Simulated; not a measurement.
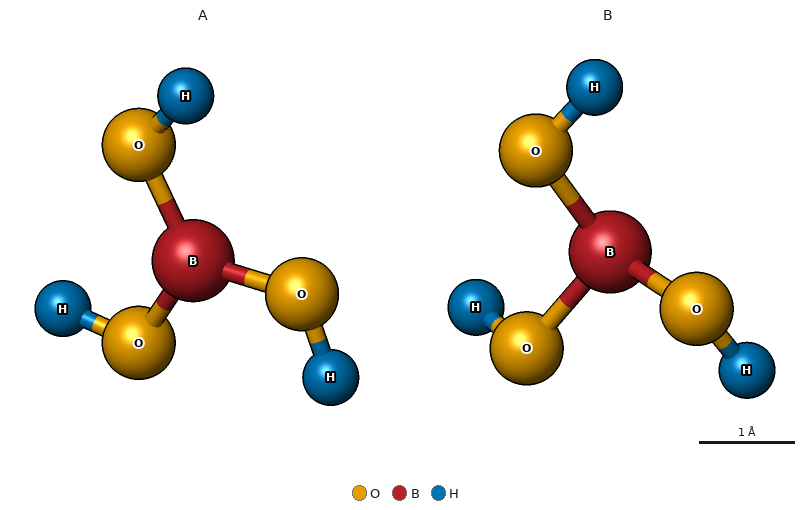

Two geometries of BH3O3, drawn at one scale. One is the start of a relaxation, the other its converged end. The picture is a ball-and-stick view, seen at a tilt.

Method: RKS PBE0-D4/def2-TZVP. Set-up: force threshold 0.005 eV/Å; at most 200 steps.

Q: Which geometry has the lower energy?

A: Structure A is the relaxed one. The largest moves after the best rigid fit, 0.24 Å, are those of O atoms. Largest moves by element: O 0.24 Å, B 0.23 Å, H 0.16 Å. Some distances before and after: B–O 1.461 → 1.366 Å. Among the angles between lasting bonds that change: O–B–O 110.6° → 120.0°, B–O–H 107.2° → 112.2°. The energy falls by 44.9 kcal/mol in 5 geometry steps. The largest force component goes from 7.2 to 0.00026 eV/Å. Cost: 3.2 s on 4 threads of AMD EPYC 9R45 96-Core, on a shared host.
